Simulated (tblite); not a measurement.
**Geometry relaxation of C₅H₉FGeO (part 3 of 4)**

The same run, continued: C₅H₉FGeO, SMILES [F][GeH2][O]C1=CCCC1; GFN2-xTB geometry optimisation, gas phase (tblite 0.8.0). It belongs to a series of runs on one base structure; here: C replaced by Ge.

Geometry of the input (Å):
```
F  3.1807  -0.9242  -1.5697
Ge 2.9815  -0.0494  -0.0613
O  1.5129  0.9408  -0.1410
C  0.2470  0.3851  0.0163
C  -0.2645  -0.7208  -0.5047
C  -1.6779  -0.9185  -0.0189
C  -2.0421  0.5642  0.1637
C  -0.7811  0.9979  0.9259
H  2.8716  -1.1011  1.0586
H  4.2577  0.7829  0.2248
H  0.2481  -1.3773  -1.2046
H  -2.3049  -1.4045  -0.7703
H  -1.6924  -1.4025  0.9898
H  -2.9491  0.6535  0.7567
H  -2.1159  1.0623  -0.8389
H  -0.8131  0.4491  1.9031
H  -0.6656  2.0747  1.0089
```

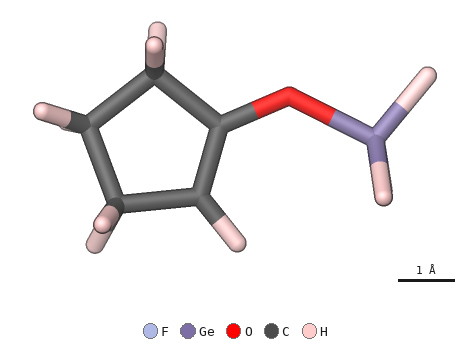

**Figure 1.** The geometry at step 86 of the log (stick view, seen on its broad side).

## Trajectory as extended XYZ, continued
```
17
Properties=species:S:1:pos:R:3:forces:R:3 step=68 energy=-709.67747
F     3.1042   -0.4987   -1.6937    0.0180   0.0050   0.0230
Ge    3.0506   -0.1713    0.0216   -0.0180   0.0040   0.0220
O     1.5815    0.6936    0.3278    0.0120  -0.0240  -0.0140
C     0.2866    0.2824    0.2206    0.0020  -0.0270   0.0170
C    -0.1937   -0.8489   -0.2732   -0.0200   0.0050  -0.0020
C    -1.6866   -0.9137   -0.1579   -0.0180   0.0120   0.0130
C    -2.0838    0.5128    0.2741   -0.0060  -0.0030   0.0000
C    -0.7908    1.1797    0.7679    0.0200  -0.0200  -0.0070
H     3.1104   -1.5444    0.6316    0.0050   0.0390  -0.0330
H     4.0888    0.8632    0.2871   -0.0170  -0.0260  -0.0190
H     0.3955   -1.6488   -0.6929    0.0100   0.0110  -0.0100
H    -2.1609   -1.2006   -1.0979    0.0220   0.0040   0.0020
H    -1.9748   -1.6570    0.5917   -0.0040   0.0160   0.0090
H    -2.8532    0.5057    1.0442   -0.0030  -0.0140  -0.0070
H    -2.4754    1.0588   -0.5840    0.0120  -0.0030   0.0000
H    -0.7253    1.1952    1.8589   -0.0210   0.0200   0.0070
H    -0.6802    2.2041    0.4128    0.0050   0.0020  -0.0010
17
Properties=species:S:1:pos:R:3:forces:R:3 step=70 energy=-709.67836
F     3.1032   -0.4533   -1.7075    0.0100  -0.0010   0.0130
Ge    3.0461   -0.1752    0.0156   -0.0080   0.0090   0.0100
O     1.5808    0.6870    0.3424    0.0280   0.0010  -0.0040
C     0.2856    0.2796    0.2314    0.0160  -0.0220   0.0360
C    -0.1917   -0.8538   -0.2591   -0.0050   0.0180   0.0090
C    -1.6846   -0.9157   -0.1504   -0.0140  -0.0010   0.0080
C    -2.0838    0.5145    0.2679   -0.0040  -0.0150  -0.0050
C    -0.7928    1.1826    0.7660    0.0060  -0.0170  -0.0140
H     3.1045   -1.5629    0.5863    0.0010   0.0150  -0.0190
H     4.0886    0.8454    0.3066   -0.0010  -0.0030  -0.0090
H     0.4044   -1.6538   -0.6691   -0.0140   0.0000  -0.0180
H    -2.1505   -1.2112   -1.0913   -0.0090  -0.0020   0.0010
H    -1.9751   -1.6507    0.6061   -0.0200   0.0020   0.0010
H    -2.8597    0.5115    1.0318    0.0090  -0.0050  -0.0080
H    -2.4688    1.0553   -0.5966    0.0150  -0.0090   0.0010
H    -0.7374    1.2102    1.8574   -0.0070   0.0080   0.0000
H    -0.6758    2.2023    0.4009   -0.0020   0.0220  -0.0010
17
Properties=species:S:1:pos:R:3:forces:R:3 step=72 energy=-709.67864
F     3.1025   -0.4325   -1.7138    0.0080  -0.0010   0.0130
Ge    3.0436   -0.1761    0.0127    0.0180   0.0020  -0.0090
O     1.5822    0.6856    0.3468   -0.0020   0.0150   0.0120
C     0.2869    0.2784    0.2372    0.0000  -0.0010   0.0150
C    -0.1904   -0.8551   -0.2527    0.0010   0.0010   0.0090
C    -1.6834   -0.9169   -0.1451   -0.0020  -0.0120  -0.0020
C    -2.0830    0.5150    0.2638    0.0040  -0.0070  -0.0060
C    -0.7931    1.1834    0.7653   -0.0070   0.0020   0.0020
H     3.0988   -1.5704    0.5634    0.0010  -0.0030  -0.0080
H     4.0886    0.8365    0.3172    0.0100   0.0080  -0.0070
H     0.4072   -1.6554   -0.6609   -0.0220   0.0010  -0.0140
H    -2.1476   -1.2180   -1.0848   -0.0140  -0.0060  -0.0020
H    -1.9748   -1.6466    0.6158   -0.0200  -0.0070   0.0030
H    -2.8638    0.5162    1.0226    0.0120   0.0020  -0.0050
H    -2.4616    1.0514   -0.6060    0.0110  -0.0020   0.0000
H    -0.7433    1.2131    1.8569   -0.0030   0.0060   0.0010
H    -0.6758    2.2035    0.3999    0.0040   0.0010  -0.0020
17
Properties=species:S:1:pos:R:3:forces:R:3 step=75 energy=-709.67898
F     3.0995   -0.4058   -1.7177    0.0090  -0.0050  -0.0140
Ge    3.0441   -0.1759    0.0107    0.0050   0.0040   0.0060
O     1.5834    0.6840    0.3569   -0.0120  -0.0050   0.0130
C     0.2883    0.2753    0.2461   -0.0080   0.0030  -0.0180
C    -0.1897   -0.8583   -0.2440    0.0010  -0.0090   0.0090
C    -1.6833   -0.9198   -0.1409    0.0010   0.0050  -0.0010
C    -2.0816    0.5144    0.2592    0.0050   0.0120   0.0060
C    -0.7936    1.1843    0.7635    0.0030   0.0090   0.0110
H     3.0950   -1.5790    0.5383    0.0040  -0.0010  -0.0020
H     4.0931    0.8289    0.3262    0.0080   0.0100  -0.0010
H     0.4048   -1.6600   -0.6532   -0.0040   0.0000  -0.0040
H    -2.1451   -1.2252   -1.0810   -0.0050  -0.0040   0.0090
H    -1.9801   -1.6440    0.6236   -0.0040  -0.0060  -0.0090
H    -2.8639    0.5203    1.0158   -0.0070   0.0040  -0.0020
H    -2.4552    1.0482   -0.6140    0.0020  -0.0010  -0.0080
H    -0.7490    1.2217    1.8548   -0.0060  -0.0030   0.0140
H    -0.6735    2.2030    0.3941    0.0060  -0.0120  -0.0100
17
Properties=species:S:1:pos:R:3:forces:R:3 step=77 energy=-709.67908
F     3.0993   -0.3975   -1.7194    0.0060  -0.0050  -0.0100
Ge    3.0447   -0.1761    0.0104   -0.0070   0.0090   0.0060
O     1.5830    0.6822    0.3624    0.0050  -0.0140   0.0050
C     0.2878    0.2742    0.2488    0.0020  -0.0040  -0.0040
C    -0.1898   -0.8599   -0.2402   -0.0030  -0.0020   0.0020
C    -1.6836   -0.9203   -0.1407   -0.0030   0.0080   0.0070
C    -2.0814    0.5146    0.2588   -0.0040   0.0050   0.0040
C    -0.7938    1.1853    0.7631    0.0040  -0.0050   0.0000
H     3.0962   -1.5823    0.5307    0.0050   0.0040  -0.0030
H     4.0945    0.8275    0.3282    0.0030   0.0080   0.0010
H     0.4043   -1.6619   -0.6491    0.0030  -0.0040  -0.0030
H    -2.1437   -1.2263   -1.0814   -0.0030   0.0040   0.0080
H    -1.9831   -1.6445    0.6230   -0.0010  -0.0010  -0.0080
H    -2.8634    0.5204    1.0157   -0.0100   0.0050  -0.0010
H    -2.4557    1.0482   -0.6144    0.0050  -0.0050  -0.0050
H    -0.7509    1.2271    1.8545   -0.0040  -0.0030   0.0050
H    -0.6715    2.2014    0.3883    0.0020   0.0000  -0.0040
17
Properties=species:S:1:pos:R:3:forces:R:3 step=79 energy=-709.67916
F     3.1015   -0.3983   -1.7198    0.0030   0.0000  -0.0050
Ge    3.0447   -0.1753    0.0103    0.0030   0.0060  -0.0020
O     1.5829    0.6814    0.3630    0.0050  -0.0050   0.0000
C     0.2876    0.2741    0.2487    0.0030  -0.0090   0.0100
C    -0.1902   -0.8603   -0.2395   -0.0030   0.0010  -0.0080
C    -1.6839   -0.9200   -0.1399   -0.0060  -0.0010   0.0050
C    -2.0813    0.5152    0.2589   -0.0090  -0.0040  -0.0020
C    -0.7936    1.1851    0.7640   -0.0060  -0.0070  -0.0040
H     3.0963   -1.5815    0.5292    0.0060  -0.0010   0.0020
H     4.0950    0.8283    0.3278   -0.0010   0.0060   0.0010
H     0.4038   -1.6614   -0.6504    0.0010  -0.0050   0.0010
H    -2.1447   -1.2270   -1.0799   -0.0010   0.0090   0.0000
H    -1.9836   -1.6446    0.6231    0.0000   0.0000   0.0040
H    -2.8648    0.5213    1.0144   -0.0040   0.0080  -0.0030
H    -2.4540    1.0477   -0.6157    0.0040  -0.0010   0.0000
H    -0.7522    1.2265    1.8556    0.0030  -0.0010  -0.0010
H    -0.6707    2.2009    0.3885    0.0020   0.0040   0.0020
17
Properties=species:S:1:pos:R:3:forces:R:3 step=81 energy=-709.67921
F     3.1042   -0.3990   -1.7206    0.0010   0.0050  -0.0010
Ge    3.0449   -0.1741    0.0096    0.0110  -0.0040  -0.0060
O     1.5829    0.6813    0.3626   -0.0030   0.0010  -0.0020
C     0.2876    0.2738    0.2490   -0.0010  -0.0060   0.0080
C    -0.1906   -0.8603   -0.2398   -0.0010  -0.0020  -0.0080
C    -1.6842   -0.9202   -0.1381   -0.0030  -0.0040  -0.0020
C    -2.0813    0.5155    0.2581   -0.0020  -0.0010  -0.0030
C    -0.7938    1.1844    0.7650   -0.0050   0.0000   0.0020
H     3.0950   -1.5808    0.5273    0.0080  -0.0010   0.0050
H     4.0958    0.8289    0.3282   -0.0050   0.0050   0.0000
H     0.4032   -1.6608   -0.6527   -0.0020  -0.0020   0.0050
H    -2.1463   -1.2285   -1.0769   -0.0010   0.0060  -0.0040
H    -1.9831   -1.6439    0.6259    0.0000  -0.0010   0.0090
H    -2.8670    0.5239    1.0113   -0.0020   0.0090  -0.0040
H    -2.4500    1.0466   -0.6189   -0.0010   0.0040   0.0000
H    -0.7538    1.2239    1.8567    0.0060  -0.0020  -0.0010
H    -0.6705    2.2013    0.3918    0.0010  -0.0050   0.0020
17
Properties=species:S:1:pos:R:3:forces:R:3 step=83 energy=-709.67927
F     3.1068   -0.4007   -1.7210   -0.0010   0.0080   0.0010
Ge    3.0459   -0.1730    0.0090    0.0030  -0.0090  -0.0020
O     1.5826    0.6809    0.3619   -0.0030  -0.0020  -0.0040
C     0.2872    0.2728    0.2495   -0.0010   0.0000  -0.0020
C    -0.1914   -0.8604   -0.2411    0.0010  -0.0020   0.0030
C    -1.6851   -0.9206   -0.1371    0.0020   0.0000  -0.0060
C    -2.0817    0.5157    0.2576    0.0070   0.0040   0.0000
C    -0.7942    1.1834    0.7660    0.0050   0.0010   0.0040
H     3.0953   -1.5795    0.5279    0.0100   0.0020   0.0040
H     4.0962    0.8307    0.3273   -0.0080   0.0040  -0.0010
H     0.4024   -1.6605   -0.6548   -0.0060  -0.0020   0.0050
H    -2.1478   -1.2286   -1.0754   -0.0060  -0.0020  -0.0050
H    -1.9828   -1.6436    0.6281    0.0000   0.0030   0.0040
H    -2.8689    0.5266    1.0091   -0.0040   0.0040  -0.0020
H    -2.4474    1.0466   -0.6207   -0.0030   0.0040  -0.0030
H    -0.7542    1.2216    1.8577    0.0030  -0.0030   0.0010
H    -0.6698    2.2008    0.3944   -0.0010  -0.0090   0.0010
17
Properties=species:S:1:pos:R:3:forces:R:3 step=86 energy=-709.67937
F     3.1079   -0.3978   -1.7214   -0.0010   0.0040   0.0010
Ge    3.0482   -0.1727    0.0088   -0.0120   0.0010   0.0020
O     1.5823    0.6772    0.3640    0.0060  -0.0070  -0.0030
C     0.2868    0.2695    0.2516    0.0020   0.0030  -0.0110
C    -0.1930   -0.8622   -0.2410   -0.0020  -0.0010   0.0120
C    -1.6870   -0.9205   -0.1375   -0.0010   0.0050   0.0000
C    -2.0822    0.5163    0.2578    0.0030   0.0000  -0.0010
C    -0.7938    1.1819    0.7666    0.0070  -0.0050  -0.0040
H     3.1016   -1.5786    0.5288    0.0120   0.0000   0.0010
H     4.0954    0.8348    0.3260   -0.0080   0.0020   0.0000
H     0.3999   -1.6632   -0.6538   -0.0030  -0.0050   0.0020
H    -2.1494   -1.2262   -1.0768   -0.0070  -0.0080   0.0020
H    -1.9851   -1.6440    0.6276   -0.0030   0.0090  -0.0070
H    -2.8703    0.5295    1.0085    0.0040  -0.0060   0.0000
H    -2.4478    1.0479   -0.6205    0.0070   0.0010   0.0010
H    -0.7531    1.2227    1.8581   -0.0040  -0.0030   0.0010
H    -0.6674    2.1974    0.3916    0.0010   0.0100   0.0050
17
Properties=species:S:1:pos:R:3:forces:R:3 step=88 energy=-709.67947
F     3.1074   -0.3870   -1.7237    0.0000  -0.0010   0.0010
Ge    3.0493   -0.1725    0.0078   -0.0030   0.0060   0.0010
O     1.5829    0.6728    0.3674   -0.0010   0.0000   0.0010
C     0.2872    0.2664    0.2539   -0.0040   0.0020  -0.0080
C    -0.1940   -0.8650   -0.2379   -0.0060  -0.0020  -0.0010
C    -1.6882   -0.9205   -0.1365   -0.0070   0.0000   0.0030
C    -2.0817    0.5173    0.2565   -0.0050  -0.0030  -0.0050
C    -0.7927    1.1808    0.7667   -0.0070   0.0030  -0.0070
H     3.1064   -1.5799    0.5228    0.0120  -0.0040  -0.0020
H     4.0946    0.8360    0.3287   -0.0090   0.0000   0.0010
H     0.3972   -1.6673   -0.6505    0.0000  -0.0050   0.0040
H    -2.1512   -1.2272   -1.0755    0.0020  -0.0060   0.0080
H    -1.9877   -1.6420    0.6297   -0.0070   0.0040  -0.0040
H    -2.8722    0.5336    1.0050    0.0150  -0.0090  -0.0020
H    -2.4451    1.0476   -0.6237    0.0140   0.0040   0.0050
H    -0.7540    1.2237    1.8582   -0.0020  -0.0050  -0.0020
H    -0.6652    2.1952    0.3895    0.0080   0.0170   0.0070
17
Properties=species:S:1:pos:R:3:forces:R:3 step=90 energy=-709.67963
F     3.1089   -0.3695   -1.7286    0.0010  -0.0050   0.0010
Ge    3.0502   -0.1715    0.0047    0.0130   0.0000   0.0010
O     1.5834    0.6678    0.3700   -0.0150   0.0110   0.0040
C     0.2874    0.2631    0.2557   -0.0120   0.0010   0.0010
C    -0.1956   -0.8688   -0.2334   -0.0050  -0.0020  -0.0190
C    -1.6900   -0.9212   -0.1320   -0.0090  -0.0070   0.0000
C    -2.0804    0.5193    0.2517   -0.0060   0.0020  -0.0050
C    -0.7919    1.1789    0.7676   -0.0170   0.0170  -0.0030
H     3.1110   -1.5824    0.5097    0.0120  -0.0050  -0.0060
H     4.0933    0.8362    0.3351   -0.0090   0.0000   0.0000
H     0.3932   -1.6726   -0.6467    0.0030  -0.0010   0.0100
H    -2.1555   -1.2339   -1.0681    0.0120  -0.0030   0.0100
H    -1.9897   -1.6365    0.6394   -0.0120  -0.0060   0.0050
H    -2.8770    0.5428    0.9938    0.0180  -0.0090  -0.0020
H    -2.4340    1.0464   -0.6343    0.0110   0.0100   0.0040
H    -0.7578    1.2192    1.8596    0.0040  -0.0100  -0.0070
H    -0.6624    2.1948    0.3942    0.0120   0.0050   0.0070
17
Properties=species:S:1:pos:R:3:forces:R:3 step=92 energy=-709.67991
F     3.1154   -0.3473   -1.7360    0.0000  -0.0090   0.0030
Ge    3.0523   -0.1695   -0.0008    0.0090  -0.0050   0.0070
O     1.5822    0.6607    0.3702   -0.0150   0.0120   0.0030
C     0.2857    0.2580    0.2569   -0.0070   0.0010   0.0090
C    -0.2002   -0.8740   -0.2293    0.0020   0.0020  -0.0240
C    -1.6946   -0.9229   -0.1240    0.0000  -0.0030  -0.0020
C    -2.0787    0.5230    0.2429    0.0000   0.0120  -0.0010
C    -0.7918    1.1756    0.7708   -0.0050   0.0150   0.0010
H     3.1223   -1.5846    0.4923    0.0070  -0.0020  -0.0120
H     4.0888    0.8397    0.3435   -0.0020   0.0060  -0.0010
H     0.3860   -1.6797   -0.6428    0.0040   0.0010   0.0130
H    -2.1641   -1.2463   -1.0540    0.0110  -0.0030   0.0040
H    -1.9929   -1.6274    0.6578   -0.0150  -0.0060   0.0090
H    -2.8854    0.5594    0.9726    0.0040  -0.0040   0.0040
H    -2.4117    1.0465   -0.6527   -0.0050   0.0090  -0.0060
H    -0.7635    1.2057    1.8635    0.0050  -0.0120  -0.0130
H    -0.6566    2.1950    0.4078    0.0070  -0.0160   0.0060
17
Properties=species:S:1:pos:R:3:forces:R:3 step=94 energy=-709.68006
F     3.1194   -0.3455   -1.7372   -0.0020  -0.0090   0.0050
Ge    3.0539   -0.1688   -0.0019   -0.0080   0.0030   0.0070
O     1.5805    0.6577    0.3689    0.0020   0.0010   0.0010
C     0.2838    0.2556    0.2569    0.0060  -0.0010   0.0030
C    -0.2032   -0.8756   -0.2302    0.0030   0.0020  -0.0040
C    -1.6976   -0.9231   -0.1223    0.0060   0.0040   0.0000
C    -2.0786    0.5248    0.2407    0.0040   0.0060   0.0010
C    -0.7920    1.1743    0.7723    0.0100  -0.0060  -0.0020
H     3.1319   -1.5838    0.4908    0.0020  -0.0020  -0.0130
H     4.0848    0.8453    0.3436    0.0030   0.0100   0.0000
H     0.3829   -1.6820   -0.6418    0.0030  -0.0020   0.0060
H    -2.1677   -1.2486   -1.0510    0.0010  -0.0040  -0.0020
H    -1.9961   -1.6255    0.6619   -0.0090   0.0050   0.0020
H    -2.8876    0.5643    0.9671   -0.0080   0.0010   0.0090
H    -2.4049    1.0490   -0.6569   -0.0130   0.0040  -0.0100
H    -0.7637    1.1999    1.8650   -0.0010  -0.0070  -0.0070
H    -0.6528    2.1940    0.4125    0.0000  -0.0060   0.0040
17
Properties=species:S:1:pos:R:3:forces:R:3 step=97 energy=-709.68019
F     3.1196   -0.3507   -1.7350   -0.0030  -0.0070   0.0090
Ge    3.0557   -0.1681    0.0002    0.0010   0.0080  -0.0020
O     1.5803    0.6539    0.3712    0.0050  -0.0030   0.0010
C     0.2837    0.2527    0.2576    0.0010  -0.0020  -0.0050
C    -0.2048   -0.8770   -0.2314   -0.0020  -0.0050   0.0150
C    -1.6996   -0.9219   -0.1253   -0.0030   0.0010   0.0000
C    -2.0793    0.5259    0.2423   -0.0040  -0.0050  -0.0050
C    -0.7907    1.1736    0.7712   -0.0010  -0.0060  -0.0020
H     3.1438   -1.5819    0.4945   -0.0010  -0.0010  -0.0090
H     4.0815    0.8537    0.3401    0.0010   0.0030   0.0000
H     0.3810   -1.6855   -0.6394    0.0000   0.0000   0.0000
H    -2.1687   -1.2442   -1.0557    0.0030   0.0040  -0.0030
H    -2.0030   -1.6263    0.6556    0.0070   0.0120  -0.0030
H    -2.8856    0.5621    0.9729    0.0050   0.0050  -0.0060
H    -2.4103    1.0525   -0.6528   -0.0060  -0.0050   0.0070
H    -0.7613    1.2016    1.8635   -0.0020  -0.0060   0.0020
H    -0.6493    2.1918    0.4090   -0.0010   0.0060   0.0010
17
Properties=species:S:1:pos:R:3:forces:R:3 step=99 energy=-709.68025
F     3.1193   -0.3438   -1.7362   -0.0030  -0.0050   0.0060
Ge    3.0569   -0.1669   -0.0004    0.0130  -0.0030  -0.0030
O     1.5807    0.6500    0.3746   -0.0040   0.0010   0.0010
C     0.2840    0.2499    0.2593   -0.0070   0.0020  -0.0020
C    -0.2058   -0.8797   -0.2286   -0.0010  -0.0050   0.0080
C    -1.7009   -0.9217   -0.1245   -0.0060  -0.0010  -0.0020
C    -2.0791    0.5269    0.2404   -0.0040  -0.0010  -0.0030
C    -0.7898    1.1727    0.7704   -0.0100   0.0060   0.0010
H     3.1495   -1.5832    0.4870   -0.0010   0.0040  -0.0070
H     4.0805    0.8562    0.3426   -0.0010   0.0000  -0.0010
H     0.3789   -1.6896   -0.6354    0.0000  -0.0010   0.0010
H    -2.1699   -1.2455   -1.0546    0.0070   0.0060  -0.0030
H    -2.0068   -1.6232    0.6576    0.0080   0.0010   0.0020
H    -2.8860    0.5651    0.9704    0.0090   0.0060  -0.0110
H    -2.4089    1.0527   -0.6558   -0.0020  -0.0030   0.0100
H    -0.7630    1.2011    1.8628    0.0010  -0.0070   0.0030
H    -0.6466    2.1910    0.4089    0.0000  -0.0010  -0.0010
17
Properties=species:S:1:pos:R:3:forces:R:3 step=101 energy=-709.68030
F     3.1194   -0.3366   -1.7379   -0.0020  -0.0020   0.0010
Ge    3.0577   -0.1662   -0.0017    0.0050  -0.0070   0.0000
O     1.5807    0.6480    0.3766   -0.0030   0.0010   0.0010
C     0.2838    0.2486    0.2606   -0.0040   0.0030   0.0010
C    -0.2064   -0.8818   -0.2252    0.0010   0.0010  -0.0020
C    -1.7016   -0.9220   -0.1225    0.0000   0.0000   0.0000
C    -2.0788    0.5278    0.2375    0.0010   0.0030   0.0020
C    -0.7902    1.1722    0.7704   -0.0040   0.0050   0.0010
H     3.1515   -1.5853    0.4770    0.0000   0.0060  -0.0030
H     4.0801    0.8564    0.3465   -0.0010   0.0000  -0.0020
H     0.3781   -1.6920   -0.6316   -0.0010  -0.0030   0.0040
H    -2.1700   -1.2483   -1.0519    0.0040   0.0020  -0.0020
H    -2.0078   -1.6198    0.6625    0.0010  -0.0060   0.0010
H    -2.8875    0.5696    0.9649    0.0010   0.0030  -0.0040
H    -2.4055    1.0520   -0.6604    0.0010   0.0010   0.0020
H    -0.7651    1.1984    1.8630    0.0000  -0.0030  -0.0010
H    -0.6453    2.1910    0.4106    0.0000  -0.0040   0.0000
```

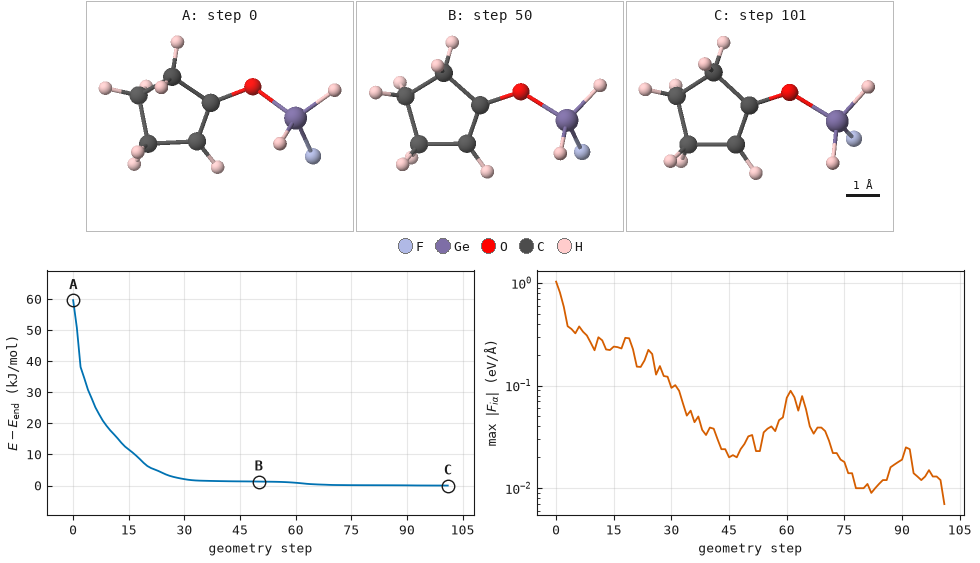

**Figure 2.** Frames of the relaxation (ball-and-stick view, seen at a tilt) above the curves, on which the letters mark them (steps are counted from 0).

Time and hardware: the GFN2-xTB geometry optimisation behind this (17 atoms in its input) took 1.2 s of wall time on one thread of Arm Neoverse N1, with a peak memory of 0.18 GiB. The host was shared with other jobs.
